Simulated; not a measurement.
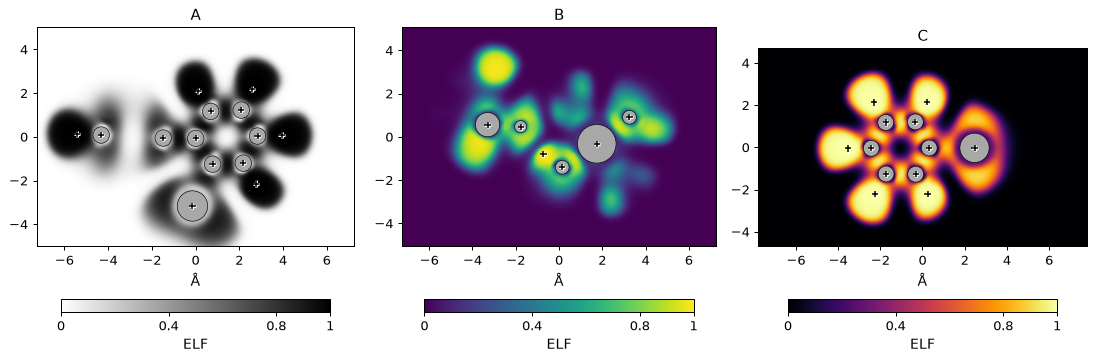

The ELF of 3 systems, each on a plane through atoms (crosses mark nuclei in the plane; grey discs cover the cores).

Computed with an electronic-structure code, RKS PBE0-D4/def2-TZVP.

System 1: C$_{2}$N$_{3}$···C$_{12}$H$_{10}$I (diphenyliodonium dicyanamide), the plane of atoms C13, C14 and H24. Geometry: PBE-D4/def2-SVP; core potentials replace the inner electrons of I.

```xyz
28

N    -1.7156    1.5978   -0.3311
C    -1.0095    1.3173    0.5886
N    -0.2675    1.0602    1.6289
C     0.6575    0.1509    1.7257
N     1.5187   -0.6636    1.8704
C    -2.9714   -2.5619    1.5679
C    -3.3022   -1.7597    0.4646
C    -2.3086   -1.3441   -0.4369
C    -1.0024   -1.7717   -0.1774
I     0.5155   -1.3141   -1.6369
C     1.4281    0.6130   -1.3278
C     0.8289    1.7216   -1.9354
C     1.5064    2.9468   -1.8282
C     2.7224    3.0288   -1.1312
C     3.2754    1.8918   -0.5200
C     2.6254    0.6495   -0.6059
C    -0.6218   -2.5528    0.9190
C    -1.6424   -2.9526    1.7968
H    -3.7592   -2.8726    2.2709
H    -4.3385   -1.4266    0.3049
H    -2.5459   -0.6626   -1.2634
H    -0.1536    1.6606   -2.4203
H     1.0574    3.8451   -2.2781
H     3.2382    3.9976   -1.0476
H     4.2109    1.9642    0.0547
H     3.0017   -0.2283   -0.0626
H     0.4317   -2.7802    1.1306
H    -1.3797   -3.5544    2.6795
```

System 2: H$_{12}$N$_{4}$Ni···C$_{2}$H$_{6}$OS···NH$_{3}$ (charge +2), the plane of atoms Ni1, N16 and H19. Geometry: r2SCAN-D4/def2-SVP.

```tsv
atom	x (Å)	y (Å)	z (Å)
Ni	-0.6748	-0.3743	-1.4973
O	0.7113	-0.1456	1.8264
S	1.3215	-0.4761	3.2218
C	-0.0930	-0.5684	4.3363
C	2.0412	1.0752	3.7947
H	0.2783	-0.7185	5.3614
H	-0.6825	0.3573	4.2596
H	-0.6861	-1.4414	4.0306
H	1.2805	1.8694	3.7613
H	2.8825	1.3059	3.1265
H	2.4180	0.9301	4.8187
N	0.5066	1.0493	-3.3760
H	1.5136	0.8730	-3.4538
H	0.4585	2.0679	-3.2704
H	0.1696	0.8997	-4.3329
N	0.9236	-1.0854	-0.6859
H	1.7794	-0.6956	-1.0969
H	1.0309	-2.1030	-0.7431
H	0.9609	-0.8517	0.3464
N	-2.4071	0.2687	-2.1336
H	-3.1540	0.1422	-1.4392
H	-2.7739	-0.1632	-2.9885
H	-2.3865	1.2735	-2.3417
N	-0.6451	1.0453	-0.1854
H	-1.5431	1.4915	0.0242
H	-0.0268	1.8062	-0.4889
H	-0.2592	0.7220	0.7367
N	-0.7337	-1.8955	-2.7125
H	-1.2232	-1.7266	-3.5978
H	-1.1882	-2.7227	-2.3043
H	0.2008	-2.2092	-2.9966
```

System 3: F$_{5}$P···C$_{12}$H$_{8}$FI, the plane of atoms C10, C11 and C20. Geometry: PBE-D4/def2-SVP; core potentials replace the inner electrons of I; not at a stationary point (largest force 1.9 eV/Å).

```yaml
atoms:
  - { symbol: F, position_ang: [1.5702, 1.2269, 3.3546] }
  - { symbol: P, position_ang: [1.5866, -0.1711, 2.5632] }
  - { symbol: F, position_ang: [3.0436, 0.2172, 1.9927] }
  - { symbol: F, position_ang: [0.9996, 1.3970, 0.7578] }
  - { symbol: F, position_ang: [2.0019, -1.1489, 3.7363] }
  - { symbol: F, position_ang: [1.4679, -1.2405, 1.3567] }
  - { symbol: F, position_ang: [-0.0149, -0.2232, 2.6997] }
  - { symbol: C, position_ang: [-3.2921, -1.0184, 1.1717] }
  - { symbol: C, position_ang: [-2.3803, -1.9467, 0.6489] }
  - { symbol: C, position_ang: [-1.2962, -1.5002, -0.1146] }
  - { symbol: C, position_ang: [-1.0930, -0.1269, -0.3736] }
  - { symbol: C, position_ang: [-2.0358, 0.7867, 0.1473] }
  - { symbol: C, position_ang: [-3.1253, 0.3501, 0.9165] }
  - { symbol: I, position_ang: [-1.8868, 2.8646, -0.2689] }
  - { symbol: C, position_ang: [1.1452, 1.0149, -0.5520] }
  - { symbol: C, position_ang: [2.3281, 1.3567, -1.2007] }
  - { symbol: C, position_ang: [2.4923, 0.9559, -2.5354] }
  - { symbol: C, position_ang: [1.4832, 0.2192, -3.1751] }
  - { symbol: C, position_ang: [0.3095, -0.1177, -2.4849] }
  - { symbol: C, position_ang: [0.1086, 0.2794, -1.1472] }
  - { symbol: H, position_ang: [-4.1444, -1.3547, 1.7812] }
  - { symbol: H, position_ang: [-2.5069, -3.0218, 0.8447] }
  - { symbol: H, position_ang: [-0.5578, -2.2175, -0.5028] }
  - { symbol: H, position_ang: [-3.8463, 1.0800, 1.3106] }
  - { symbol: H, position_ang: [3.0984, 1.9154, -0.6519] }
  - { symbol: H, position_ang: [3.4169, 1.2168, -3.0713] }
  - { symbol: H, position_ang: [1.6113, -0.0980, -4.2204] }
  - { symbol: H, position_ang: [-0.4835, -0.6954, -2.9831] }
```

Match each panel to its system.

Answer. Panel A is system 3, F$_{5}$P···C$_{12}$H$_{8}$FI: the plane holds C, I and H. C–C (1.40 Å): the ELF peaks at about 0.95 between the atoms (a covalent bond). Panel B is system 2, H$_{12}$N$_{4}$Ni···C$_{2}$H$_{6}$OS···NH$_{3}$: the plane holds Ni, O, S, N and H. O2···H19 (1.66 Å): the ELF dips to about 0.15 between them; a closed-shell contact with the geometry of a hydrogen bond. Panel C is system 1, C$_{2}$N$_{3}$···C$_{12}$H$_{10}$I: the plane holds I, C and H. C–C (1.40 Å): the ELF peaks at about 0.95 between the atoms (localised, covalent bonding).

Timing: 3 timed runs behind this (PBE0-D4/def2-TZVP single point; inputs of 28 to 31 atoms) needed 2.8 to 7.5 s of wall time each, on one NVIDIA H100 GPU, with 2 threads of AMD EPYC 7R13. Launch command of the longest: `dft run in.yaml --threads 2 --pin off --events-out ev --progress --plain --max-ram 32768MiB --backend cuda --devices 0, --max-vram 18GiB`. The hosts and some GPUs were shared, and the program was a development build.
